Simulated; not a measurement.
# Distances in amorphous Ge₁₂Sb₆S₄₃

Amorphous Ge₁₂Sb₆S₄₃ at 3.01 g/cm³. 122 atoms were held at 1600 K for 1.5 ps with the machine-learned potential MACE-MP-0b2 and cooled to 300 K within 9.9 ps, a quench that leaves the atoms little time to order. After that the atoms were relaxed with PBE in the fixed cell. The density is an input, not a result. g(r) compares the number of pairs at each distance with that of a uniform spread of atoms, here smoothed by 0.09 Å.

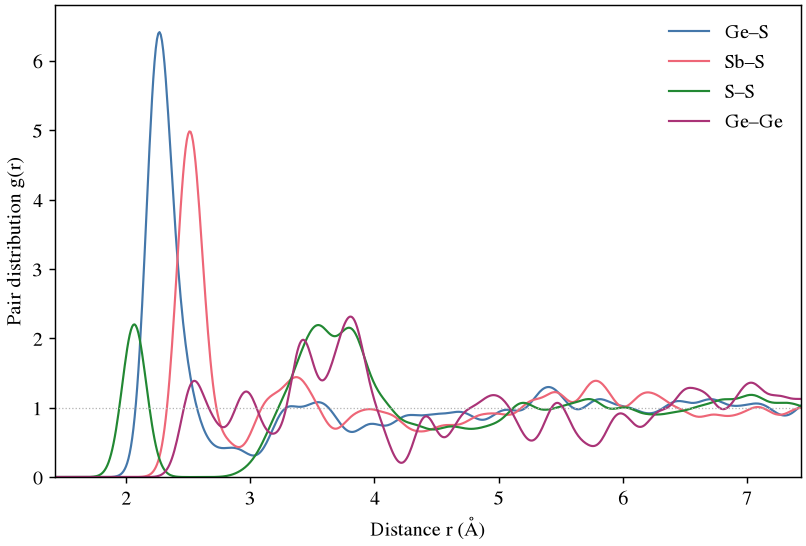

g(r) of Ge–S peaks at 2.3 Å. Counted to 2.8 Å, a Ge atom has 3.5 S neighbours on average, and 0.1 Å less or more makes that 3.3 or 3.6. g(r) of Sb–S peaks at 2.5 Å. Counted to 2.9 Å, a Sb atom has 3.0 S neighbours on average, and 0.1 Å less makes that 2.8. The curves end at 7.4 Å, half the width of the periodic box.

Unless a measurement is named, the values are calculated.

Measured cost: 41 min on 4 threads of Arm Neoverse V1, shared host (relaxation of atoms, PBE, Ge12Sb6S43, 122 atoms, k-mesh 1×1×1, cutoff 420 eV).
